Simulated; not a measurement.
# Dielectric response of CeO2 (111) films, part 3 of 4

Wanted: ε of fluorite CeO2 (111) by finite fields on slabs, and the band edges against the vacuum where run.

Plane-wave DFT, PBEsol, built-in PAW.

So far, gap on the k-mesh (eV): step 2 (relaxing the slab, 6 atoms, units 2) 1.90; step 4 (applied field, field -0.1 V/Å) 1.90; step 6 (field 0.05 V/Å, other threshold, other force threshold) 1.90; step 7 (field -0.05 V/Å, other threshold, other force threshold) 1.90; step 9 (9 atoms, units 3) 1.94.

## Step 10: Single point, 9 atoms, units 3, field 0.1 V/Å

Contents of input.yaml:

```yaml
crystal:
  lattice:
    - [3.8254476898, -2.9e-09, 0.0]
    - [-1.9127238424, 3.3129348816, 0.0]
    - [0.0, 0.0, 25.8086623908]
  atoms:
    - { symbol: O, position: [0.6666666667, 0.3333333333, 0.3514835689] }
    - { symbol: Ce, position: [0.3333333333, 0.6666666667, 0.3804814013] }
    - { symbol: O, position: [0.0, 0.0, 0.4107114253] }
    - { symbol: O, position: [0.3333333333, 0.6666666667, 0.4694157725] }
    - { symbol: Ce, position: [0.0, 0.0, 0.5000000006] }
    - { symbol: O, position: [0.6666666667, 0.3333333333, 0.5305842261] }
    - { symbol: O, position: [0.0, 0.0, 0.5892885739] }
    - { symbol: Ce, position: [0.6666666667, 0.3333333333, 0.619518599] }
    - { symbol: O, position: [0.3333333333, 0.6666666667, 0.6485164324] }
kpoints:
  mp_grid: { grid: [12, 12, 1] }
hamiltonian:
  xc: pbesol
scf:
  occupations: { method: fixed }
  convergence: { dr2_threshold: 1.0e-10 }
efield:
  axis: 3
  dipole_correction: true
  ramp_position: 0.9582
  ramp_width: 0.0837
  amplitude: 0.1
output:
  write_potential: true
  write_density: true
  volumetric_format: npy
```

Launch:

```bash
> dft run input.yaml --threads 4 --pin off --max-ram 12288MiB --backend cpu --events-out ev --progress --plain --runs-dir out
```

Numbers of over 12 decimals in the logs are rounded to 6 here.

Output:

```text
[...]
Crystal: 9 atoms, lattice volume = 327.085 Å³
Basis set: ecut = 420 eV, 6363 PW (Γ)
Bands: 45, of which v1, the nominal top of the filled ones, is band 36 counted from 1 (35 counted from 0)
Symmetry: 6 space group operations
k-points: 19 of 144 (time reversal used)
[...]
k-point 0: bands = [... 32 lower, -0.4577, -0.4577, -0.3662, -0.3662, 1.9674, 2.1046, 2.1046, 2.1717, ... 5 higher]
  k-point 1: bands = [... 32 lower, -0.4326, -0.3538, -0.3505, -0.2537, 1.9757, 2.1005, 2.1086, 2.1670, ... 5 higher]
  k-point 2: bands = [... 32 lower, -0.4323, -0.2961, -0.2182, -0.0605, 1.9970, 2.0882, 2.1178, 2.1552, ... 5 higher]
  k-point 18: bands = [... 32 lower, -0.5601, -0.3302, -0.1449, -0.0953, 2.0072, 2.0373, 2.0964, 2.1203, ... 5 higher]
[key lines of the parts left out:]
SCF converged after 21 iterations
Free energy (F): -22834.482242 eV
Fermi energy:    0.036055 eV
Dipole field:    D = 0.031884 V/Å  (p = 0.057633 e·Å, saw-weighted, corrected)
```

Elapsed: 23 s, on 4 threads of Arm Neoverse V1, shared host; peak memory 0.82 GiB.

The dipole is 0.0576 e·Å, and the gap on the mesh 1.931 eV.

## Step 11: Atoms held, 9 atoms, units 3, field -0.1 V/Å

Edit input.yaml of step 10 so:

```diff
@@ -27,3 +27,3 @@
   ramp_width: 0.0837
-  amplitude: 0.1
+  amplitude: -0.1
 output:
```

Output:

```text
[...]
Crystal: 9 atoms, lattice volume = 327.085 Å³
Basis set: ecut = 420 eV, 6363 PW (Γ)
Bands: 45, of which v1, the nominal top of the filled ones, is band 36 counted from 1 (35 counted from 0)
Symmetry: 6 space group operations
k-points: 19 of 144 (time reversal used)
[...]
k-point 0: bands = [... 32 lower, -0.4575, -0.4575, -0.3660, -0.3660, 1.9675, 2.1048, 2.1048, 2.1719, ... 5 higher]
  k-point 1: bands = [... 32 lower, -0.4324, -0.3536, -0.3504, -0.2536, 1.9759, 2.1006, 2.1087, 2.1672, ... 5 higher]
  k-point 2: bands = [... 32 lower, -0.4321, -0.2959, -0.2181, -0.0603, 1.9972, 2.0884, 2.1180, 2.1554, ... 5 higher]
  k-point 18: bands = [... 32 lower, -0.5599, -0.3300, -0.1447, -0.0952, 2.0074, 2.0375, 2.0965, 2.1205, ... 5 higher]
[key lines of the parts left out:]
SCF converged after 21 iterations
Free energy (F): -22834.482242 eV
Fermi energy:    0.036230 eV
Dipole field:    D = -0.031883 V/Å  (p = -0.057631 e·Å, saw-weighted, corrected)
```

Elapsed: 23 s, on 4 threads; peak memory 0.82 GiB.

The dipole is -0.0576 e·Å, and the gap on the mesh 1.931 eV.

## Step 12: Response with the atoms held, 9 atoms, units 3

This step: plane-wave DFT, PBEsol, built-in PAW; response to a field along the normal, atoms held.

Local field over the applied field, running mean. From the potentials at -0.1 and 0.1 V/Å; running mean over 3.123 Å, taken twice. Table of local field over applied field by z:

```
z (Å)  local field over applied field
    6                           0.943
    8                           0.614
   10                           0.221
   12                           0.126
   14                           0.126
   16                           0.245
   18                           0.657
   20                           0.957
```

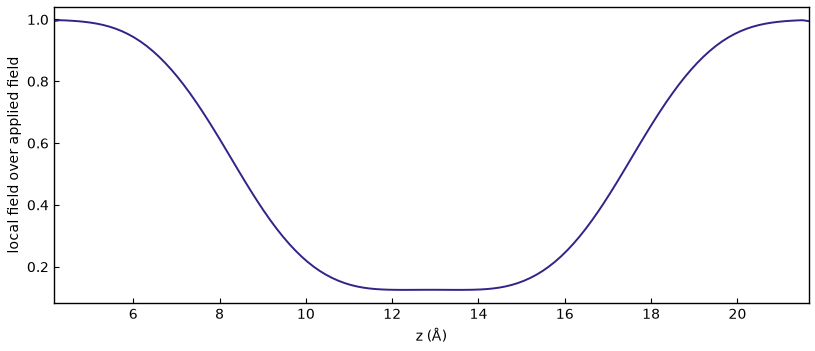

Local field over applied field, plotted against z.

The induced dipole is that of a conductor 8.23 Å thick.

## Step 13: Field on, atoms free, 9 atoms, units 3, field 0.05 V/Å

This step: plane-wave DFT, PBEsol, built-in PAW.

The same pair of relaxations in the field for this thickness.

Edit input.yaml of step 11 so:

```diff
@@ -25,5 +25,8 @@
   dipole_correction: true
-  ramp_position: 0.9582
-  ramp_width: 0.0837
-  amplitude: -0.1
+  ramp_position: 0.97
+  ramp_width: 0.06
+  amplitude: 0.05
+relax:
+  f_tol: 0.0006
+  max_steps: 70
 output:
```

Output:

```text
[...]
Crystal: 9 atoms, lattice volume = 327.085 Å³
Basis set: ecut = 420 eV, 6363 PW (Γ), exchange–correlation on 54×54×360 points (8 copies of the dense FFT grid, shifted against one another)
Bands: 45, of which v1, the nominal top of the filled ones, is band 36 counted from 1 (35 counted from 0)
Symmetry: 6 space group operations
k-points: 19 of 144 (time reversal used)
[...]
- { symbol: Ce, position: [0.333333, 0.666667, 0.380523] }
    - { symbol: O, position: [0, 0, 0.410705] }
    - { symbol: O, position: [0.333333, 0.666667, 0.469413] }
    - { symbol: Ce, position: [0, 0, 0.500050] }
    - { symbol: O, position: [0.666667, 0.333333, 0.530587] }
    - { symbol: O, position: [0, 0, 0.589285] }
    - { symbol: Ce, position: [0.666667, 0.333333, 0.619572] }
    - { symbol: O, position: [0.333333, 0.666667, 0.648451] }
[key lines of the parts left out:]
SCF converged after 7 iterations
Free energy (F): -22834.480012 eV
Fermi energy:    0.030233 eV
Dipole field:    D = 0.018376 V/Å  (p = 0.033217 e·Å, saw-weighted, corrected)
```

Elapsed: 45 s, on 4 threads; peak memory 0.78 GiB.

Hardly anything moved in the relaxation; the energy changed by under 0.2 meV an atom.

The relaxation took 4 steps and lowered the energy by 1.1e-4 eV; the largest force on the free atoms ends at 5.6e-4 eV/Å.

The dipole is 0.0332 e·Å, and the gap on the mesh 1.943 eV.

## Step 14: Field on, atoms free, 9 atoms, units 3, field -0.05 V/Å

The opposite sign, again from the field-free geometry; the difference of the two cancels what relaxes without a field.

Edit input.yaml of step 13 so:

```diff
@@ -27,3 +27,3 @@
   ramp_width: 0.06
-  amplitude: 0.05
+  amplitude: -0.05
 relax:
```

Output:

```text
[...]
Crystal: 9 atoms, lattice volume = 327.085 Å³
Basis set: ecut = 420 eV, 6363 PW (Γ), exchange–correlation on 54×54×360 points (8 copies of the dense FFT grid, shifted against one another)
Bands: 45, of which v1, the nominal top of the filled ones, is band 36 counted from 1 (35 counted from 0)
Symmetry: 6 space group operations
k-points: 19 of 144 (time reversal used)
[...]
- { symbol: Ce, position: [0.333333, 0.666667, 0.380428] }
    - { symbol: O, position: [0, 0, 0.410715] }
    - { symbol: O, position: [0.333333, 0.666667, 0.469413] }
    - { symbol: Ce, position: [0, 0, 0.499950] }
    - { symbol: O, position: [0.666667, 0.333333, 0.530587] }
    - { symbol: O, position: [0, 0, 0.589295] }
    - { symbol: Ce, position: [0.666667, 0.333333, 0.619477] }
    - { symbol: O, position: [0.333333, 0.666667, 0.648585] }
[key lines of the parts left out:]
SCF converged after 7 iterations
Free energy (F): -22834.480012 eV
Fermi energy:    0.030233 eV
Dipole field:    D = -0.018376 V/Å  (p = -0.033217 e·Å, saw-weighted, corrected)
```

Wall time 46 s (4 threads); peak memory 0.77 GiB; 3 min of CPU time.

Hardly anything moved in the relaxation; the energy changed by under 0.2 meV an atom.

The relaxation took 4 steps and lowered the energy by 1.1e-4 eV; the largest force on the free atoms ends at 5.6e-4 eV/Å.

The dipole is -0.0332 e·Å, and the gap on the mesh 1.943 eV.

## Step 15: Response with the atoms relaxed, 9 atoms, units 3

This step: plane-wave DFT, PBEsol, built-in PAW; response to a field along the normal, atoms relaxed.

Local field over the applied field, running mean. From the potentials at -0.05 and 0.05 V/Å; running mean over 3.123 Å, taken twice. The local field over applied field by z:

```csv
z (Å),local field over applied field
5,0.989
6,0.930
7,0.802
8,0.526
9,0.289
10,0.0684
11,0.0332
12,0.0148
13,0.0261
14,0.0196
15,0.0351
16,0.0935
17,0.332
18,0.580
19,0.844
20,0.942
21,0.993
```

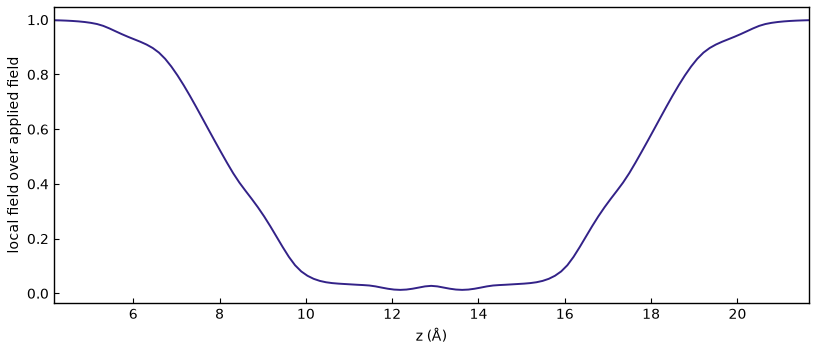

Local field over applied field, plotted against z.

The induced dipole is that of a conductor 9.49 Å thick.

## Step 16: Relaxing the slab, 15 atoms, units 5

This step: plane-wave DFT, PBEsol, built-in PAW.

System of this step: CeO2 (111), 5 units. The cell holds 15 atoms: 10 O and 5 Ce. Cell: a = 3.825 Å, b = 3.825 Å, c = 32.056 Å, α = 90.0°, β = 90.0°, γ = 120.0°. It derives from CeO2 (fluorite CeO2). Vacuum lies along c.

The next thickness, treated alike, so that differences show the interior and the faces cancel.

Contents of input.yaml:

```yaml
crystal:
  lattice:
    - [3.82544769, 0.0, 0.0]
    - [-1.91272384, 3.31293488, 0.0]
    - [0.0, 0.0, 32.0555923034]
  atoms:
    - { symbol: O, position: [0.66666667, 0.33333333, 0.2807622431] }
    - { symbol: Ce, position: [0.33333333, 0.66666667, 0.3051219939] }
    - { symbol: O, position: [0.0, 0.0, 0.3294817447] }
    - { symbol: O, position: [0.33333333, 0.66666667, 0.3782012462] }
    - { symbol: Ce, position: [0.0, 0.0, 0.4025609969] }
    - { symbol: O, position: [0.66666667, 0.33333333, 0.4269207477] }
    - { symbol: O, position: [0.0, 0.0, 0.4756402492] }
    - { symbol: Ce, position: [0.66666667, 0.33333333, 0.5] }
    - { symbol: O, position: [0.33333333, 0.66666667, 0.5243597508] }
    - { symbol: O, position: [0.66666667, 0.33333333, 0.5730792523] }
    - { symbol: Ce, position: [0.33333333, 0.66666667, 0.5974390031] }
    - { symbol: O, position: [0.0, 0.0, 0.6217987538] }
    - { symbol: O, position: [0.33333333, 0.66666667, 0.6705182553] }
    - { symbol: Ce, position: [0.0, 0.0, 0.6948780061] }
    - { symbol: O, position: [0.66666667, 0.33333333, 0.7192377569] }
kpoints:
  mp_grid: { grid: [12, 12, 1] }
hamiltonian:
  xc: pbesol
scf:
  occupations: { method: fixed }
  convergence: { dr2_threshold: 1.0e-09 }
efield:
  axis: 3
  dipole_correction: true
  ramp_position: 0.97
  ramp_width: 0.06
relax:
  f_tol: 0.003
  max_steps: 100
output:
  eigenvalues: true
  dos: { projected: true, e_range: [-7, 7] }
  write_potential: true
  write_density: true
  volumetric_format: npy
checkpoint:
  write: rel5.run
  compress: false
  write_wavefunctions: false
```

Output:

```text
Ce: projections on atomic orbitals take those of the free atom [Kr 4d10] 4f1 5s2 5p6 5d1 6s2, of charge +0.00 (hamiltonian.pseudopotentials.projection_atoms); the dataset's partial waves leave at most 1.4e-5 of an orbital's norm unspanned inside its sphere
[...]
Crystal: 15 atoms, lattice volume = 406.255 Å³
[...]
- { symbol: O, position: [0.333333, 0.666667, 0.524196] }
    - { symbol: O, position: [0.666667, 0.333333, 0.572822] }
    - { symbol: Ce, position: [0.333333, 0.666667, 0.597021] }
    - { symbol: O, position: [0, 0, 0.621669] }
    - { symbol: O, position: [0.333333, 0.666667, 0.668850] }
    - { symbol: Ce, position: [-2.974172207446783e-19, 2.9741721918974934e-19, 0.693217] }
    - { symbol: O, position: [0.666667, 0.333333, 0.716559] }
[key lines of the parts left out:]
SCF converged after 8 iterations
Free energy (F): -38058.329456 eV
Fermi energy:    2.178999 eV
Dipole field:    D = 0.000000 V/Å  (p = 0.000000 e·Å, saw-weighted, corrected)
Work function:   Φ+ = 6.3153 eV   Φ− = 6.3152 eV
```

Elapsed: 2.7 min, on 4 threads; peak memory 1.2 GiB.

Step by step:

| step | energy less that of the first step (eV) | largest force component (eV/Å) |
| --- | --- | --- |
| 1 | 0.0000 | 0.2118 |
| 2 | -0.0143 | 0.2310 |
| 3 | -0.0239 | 0.0499 |
| 4 | -0.0243 | 0.0105 |
| 5 | -0.0243 | 0.0004 |

The run keeps the 6 symmetry operations that it works with, so distortions that break them were not tested.

The atoms that moved most (Å):

| atom | dx | dy | dz | length |
| --- | --- | --- | --- | --- |
| O1 | 0.000 | 0.000 | 0.086 | 0.086 |
| O15 | 0.000 | 0.000 | -0.086 | 0.086 |
| O13 | 0.000 | 0.000 | -0.053 | 0.053 |
| O3 | 0.000 | 0.000 | 0.053 | 0.053 |
| Ce2 | 0.000 | 0.000 | 0.053 | 0.053 |
| Ce14 | 0.000 | 0.000 | -0.053 | 0.053 |
| Ce5 | 0.000 | 0.000 | 0.013 | 0.013 |
| Ce11 | 0.000 | 0.000 | -0.013 | 0.013 |

Running mean over 3.123 Å of the planar mean; the ramp of the sawtooth is left out. Table of electron's electrostatic potential energy less the highest filled level by z:

```csv
z (Å),electron's electrostatic potential energy less the highest filled level (eV)
4,6.32
6,6.30
8,2.03
10,-5.12
12,-5.39
14,-5.28
16,-5.24
18,-5.29
20,-5.38
22,-5.14
24,1.72
26,6.29
28,6.32
```

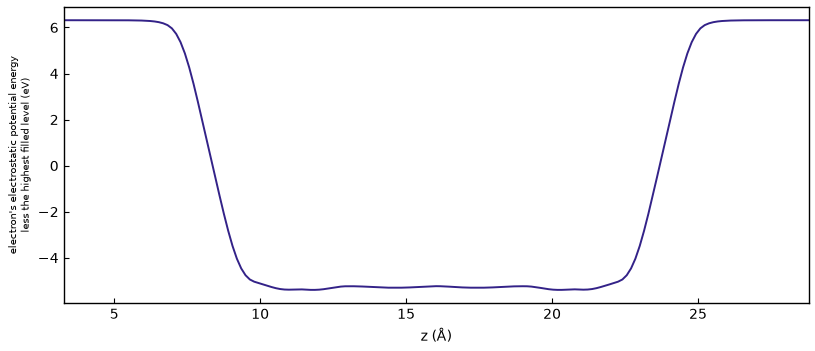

Electron's electrostatic potential energy less the highest filled level against z.

The relaxation took 5 steps and lowered the energy by 0.024 eV; the largest force on the free atoms ends at 3.9e-4 eV/Å.

The gap is 1.95 eV, with the valence edge 6.32 eV and the conduction edge 4.37 eV under the upper vacuum level.

## Step 17: Atoms held, 15 atoms, units 5, field 0.1 V/Å

Contents of input.yaml:

```yaml
crystal:
  lattice:
    - [3.8254476898, -2.9e-09, 0.0]
    - [-1.9127238424, 3.3129348816, 0.0]
    - [0.0, 0.0, 32.0555923034]
  atoms:
    - { symbol: O, position: [0.6666666667, 0.3333333333, 0.2834412844] }
    - { symbol: Ce, position: [0.3333333333, 0.6666666667, 0.3067831734] }
    - { symbol: O, position: [0.0, 0.0, 0.3311501169] }
    - { symbol: O, position: [0.3333333333, 0.6666666667, 0.3783309782] }
    - { symbol: Ce, position: [0.0, 0.0, 0.4029789891] }
    - { symbol: O, position: [0.6666666667, 0.3333333333, 0.427177688] }
    - { symbol: O, position: [0.0, 0.0, 0.475804485] }
    - { symbol: Ce, position: [0.6666666667, 0.3333333333, 0.5000000008] }
    - { symbol: O, position: [0.3333333333, 0.6666666667, 0.524195515] }
    - { symbol: O, position: [0.6666666667, 0.3333333333, 0.5728223128] }
    - { symbol: Ce, position: [0.3333333333, 0.6666666667, 0.5970210129] }
    - { symbol: O, position: [0.0, 0.0, 0.6216690168] }
    - { symbol: O, position: [0.3333333333, 0.6666666667, 0.6688498772] }
    - { symbol: Ce, position: [0.0, 0.0, 0.6932168279] }
    - { symbol: O, position: [0.6666666667, 0.3333333333, 0.7165587217] }
kpoints:
  mp_grid: { grid: [12, 12, 1] }
hamiltonian:
  xc: pbesol
scf:
  occupations: { method: fixed }
  convergence: { dr2_threshold: 1.0e-10 }
efield:
  axis: 3
  dipole_correction: true
  ramp_position: 0.9659
  ramp_width: 0.0683
  amplitude: 0.1
output:
  write_potential: true
  write_density: true
  volumetric_format: npy
```

Output:

```text
[...]
Crystal: 15 atoms, lattice volume = 406.255 Å³
Basis set: ecut = 420 eV, 7943 PW (Γ)
Bands: 75, of which v1, the nominal top of the filled ones, is band 60 counted from 1 (59 counted from 0)
Symmetry: 6 space group operations
k-points: 19 of 144 (time reversal used)
[...]
k-point 0: bands = [... 56 lower, 1.6770, 1.6770, 1.8357, 1.8357, 4.0997, 4.2317, 4.2317, 4.2437, ... 11 higher]
  k-point 1: bands = [... 56 lower, 1.6995, 1.7963, 1.8540, 1.9464, 4.1075, 4.2274, 4.2304, 4.2534, ... 11 higher]
  k-point 2: bands = [... 56 lower, 1.7926, 1.8967, 1.9882, 2.1255, 4.1272, 4.2149, 4.2314, 4.2751, ... 11 higher]
  k-point 18: bands = [... 56 lower, 1.9319, 1.9577, 1.9803, 2.1202, 4.1325, 4.1472, 4.1873, 4.2249, ... 11 higher]
[key lines of the parts left out:]
SCF converged after 27 iterations
Free energy (F): -38058.334305 eV
Fermi energy:    2.222481 eV
Dipole field:    D = 0.042585 V/Å  (p = 0.095608 e·Å, saw-weighted, corrected)
```

The job ended after 75 s (4 threads; peak memory 1.3 GiB).

The dipole is 0.0956 e·Å, and the gap on the mesh 1.877 eV.

## Step 18: Single point, 15 atoms, units 5, field -0.1 V/Å

Edit input.yaml of step 17 so:

```diff
@@ -33,3 +33,3 @@
   ramp_width: 0.0683
-  amplitude: 0.1
+  amplitude: -0.1
 output:
```

Output:

```text
[...]
Crystal: 15 atoms, lattice volume = 406.255 Å³
Basis set: ecut = 420 eV, 7943 PW (Γ)
Bands: 75, of which v1, the nominal top of the filled ones, is band 60 counted from 1 (59 counted from 0)
Symmetry: 6 space group operations
k-points: 19 of 144 (time reversal used)
[...]
k-point 0: bands = [... 56 lower, 1.6772, 1.6772, 1.8359, 1.8359, 4.0999, 4.2319, 4.2319, 4.2439, ... 11 higher]
  k-point 1: bands = [... 56 lower, 1.6997, 1.7965, 1.8542, 1.9466, 4.1077, 4.2276, 4.2306, 4.2535, ... 11 higher]
  k-point 2: bands = [... 56 lower, 1.7928, 1.8969, 1.9884, 2.1257, 4.1274, 4.2151, 4.2316, 4.2752, ... 11 higher]
  k-point 18: bands = [... 56 lower, 1.9321, 1.9579, 1.9805, 2.1204, 4.1327, 4.1474, 4.1875, 4.2251, ... 11 higher]
[key lines of the parts left out:]
SCF converged after 27 iterations
Free energy (F): -38058.334305 eV
Fermi energy:    2.222668 eV
Dipole field:    D = -0.042585 V/Å  (p = -0.095608 e·Å, saw-weighted, corrected)
```

The job ended after 73 s (4 threads; peak memory 1.3 GiB; 4.8 min of CPU time).

The dipole is -0.0956 e·Å, and the gap on the mesh 1.877 eV.

## Step 19: Response with the atoms held, 15 atoms, units 5

This step: plane-wave DFT, PBEsol, built-in PAW; response to a field along the normal, atoms held.

Local field over the applied field, running mean. From the potentials at -0.1 and 0.1 V/Å; running mean over 3.123 Å, taken twice. Table of local field over applied field by z:

```csv
z (Å),local field over applied field
5.0,0.990
7.5,0.727
10.0,0.223
12.5,0.126
15.0,0.128
17.5,0.128
20.0,0.126
22.5,0.286
25.0,0.811
27.5,0.996
```

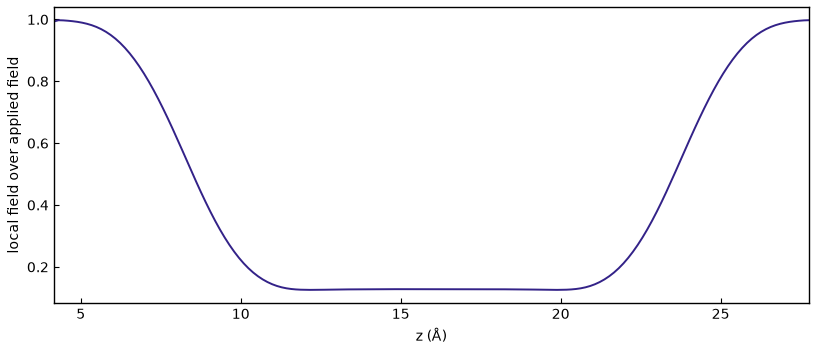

Local field over applied field against z.

The induced dipole is that of a conductor 13.65 Å thick.

## Step 20: Field on, atoms free, 15 atoms, units 5, field 0.05 V/Å

This step: plane-wave DFT, PBEsol, built-in PAW.

The same pair of relaxations in the field for this thickness.

Edit input.yaml of step 18 so:

```diff
@@ -31,5 +31,8 @@
   dipole_correction: true
-  ramp_position: 0.9659
-  ramp_width: 0.0683
-  amplitude: -0.1
+  ramp_position: 0.97
+  ramp_width: 0.06
+  amplitude: 0.05
+relax:
+  f_tol: 0.0006
+  max_steps: 70
 output:
```

Output:

```text
[...]
Crystal: 15 atoms, lattice volume = 406.255 Å³
Basis set: ecut = 420 eV, 7943 PW (Γ), exchange–correlation on 54×54×432 points (8 copies of the dense FFT grid, shifted against one another)
Bands: 75, of which v1, the nominal top of the filled ones, is band 60 counted from 1 (59 counted from 0)
Symmetry: 6 space group operations
k-points: 19 of 144 (time reversal used)
[...]
- { symbol: Ce, position: [0.666667, 0.333333, 0.500035] }
    - { symbol: O, position: [0.333333, 0.666667, 0.524188] }
    - { symbol: O, position: [0.666667, 0.333333, 0.572817] }
    - { symbol: Ce, position: [0.333333, 0.666667, 0.597058] }
    - { symbol: O, position: [0, 0, 0.621667] }
    - { symbol: O, position: [0.333333, 0.666667, 0.668843] }
    - { symbol: Ce, position: [0, 0, 0.693251] }
    - { symbol: O, position: [0.666667, 0.333333, 0.716500] }
[key lines of the parts left out:]
SCF converged after 6 iterations
Free energy (F): -38058.330812 eV
Fermi energy:    2.180331 eV
Dipole field:    D = 0.024157 V/Å  (p = 0.054235 e·Å, saw-weighted, corrected)
```

Elapsed: 2.2 min, on 4 threads; peak memory 1.1 GiB.

The relaxation took 4 steps and lowered the energy by 1.6e-4 eV; the largest force on the free atoms ends at 3.5e-4 eV/Å.

The dipole is 0.0542 e·Å, and the gap on the mesh 1.944 eV.

[end of part 3 of 4]

[Logs are printed without paths, hosts, clocks, repeated set-up lines and the standing remarks that a program may print on its own settings, such as how far it seeks lower states.]

[Hosts, paths, dates, database ids (printed as entryN), source tags and the programs' standing remarks are cut or masked in the printed files.]

[Maps of the electrostatic potential energy from the program leave out the sawtooth potential of an applied field or a dipole correction, so their vacuum need not be flat; planar profiles and work functions include it.]
